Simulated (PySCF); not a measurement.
**C4H5N2Si (SMILES [H]/N=[C]/C1=CC=N[SiH2]1) (doublet): density, localisation and related maps**

```tsv
atom	x (Å)	y (Å)	z (Å)
N	2.9046	-0.0520	-0.3696
C	1.6970	-0.0296	-0.4151
C	0.4139	-0.1279	-0.2003
C	-0.6048	-0.7604	-0.9279
C	-1.8766	-0.5633	-0.3787
N	-2.0203	0.1575	0.7070
Si	-0.5128	0.7454	1.2733
H	3.5617	0.5873	-0.7791
H	-0.4240	-1.3422	-1.8175
H	-2.7629	-0.9930	-0.8292
H	-0.3271	2.1904	1.1743
H	-0.0476	0.1871	2.5369
```

Geometry: GFN2-xTB.

Theory: PySCF 2.14.0, density-fitted response routines, UKS B3LYP, pcH-1 on C H N Si, non-relativistic, mean-field spin-orbit, GIAO.

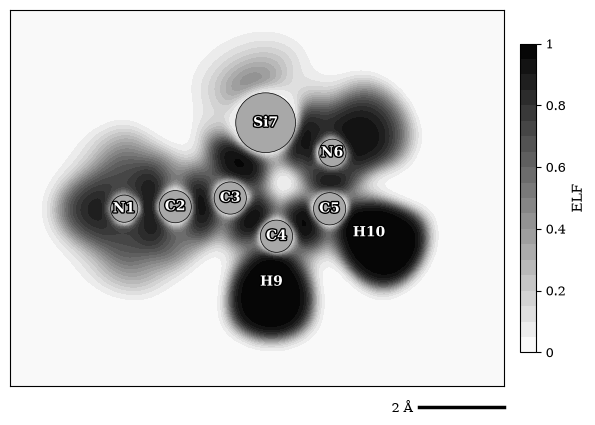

Figure 1. Electron localisation function on the plane of atoms C4, C5 and H10. Grey discs cover the atomic cores.

Q: Read the bonding off the picture.

A:
- Atoms in the plane: N, C, Si and H.
- C–N (1.21 Å): the ELF peaks at about 0.90 between the atoms: a short, multiple covalent bond.
- C–C (1.30 Å): the ELF peaks at about 0.90 between the atoms; a multiple bond.
- Si–N (1.71 Å): the ELF peaks at about 0.90 between the atoms (a shared but strongly polarised pair).
- C–Si (1.95 Å): the ELF peaks at about 0.95 between the atoms; a covalent bond.
- C–N (1.31 Å): the ELF peaks at about 0.90 between the atoms; a covalent bond.
- The ELF also peaks beside N6, away from the bonds: non-bonding electrons, paired or unpaired.

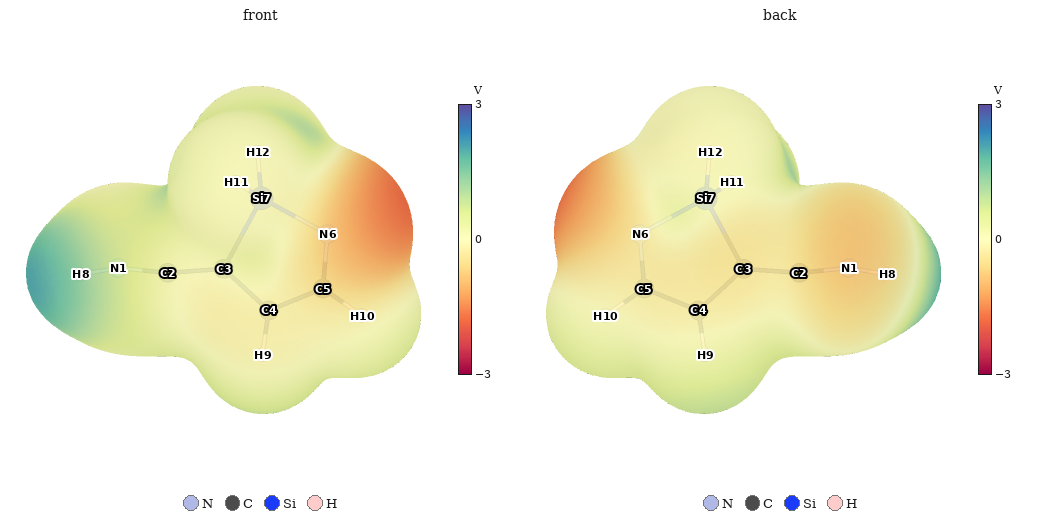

Figure 2. The electrostatic potential painted on the density surface at 0.001 e/bohr³, seen from the front and from behind; red is negative and blue positive.

Q: Which sites attract a positive test charge, and which a negative one?

A: A positive charge is drawn to the negative regions and a negative charge to the positive ones. The most negative region (about −1.7 V) lies over N6, the most positive (about +2.0 V) over H8. N6 is a likely acceptor of a hydrogen bond.

Timing: the PySCF run behind this (12 atoms in its input) took 53 s of wall time on one thread of Arm Neoverse V1, with a peak memory of 0.91 GiB. The host was shared with other jobs.
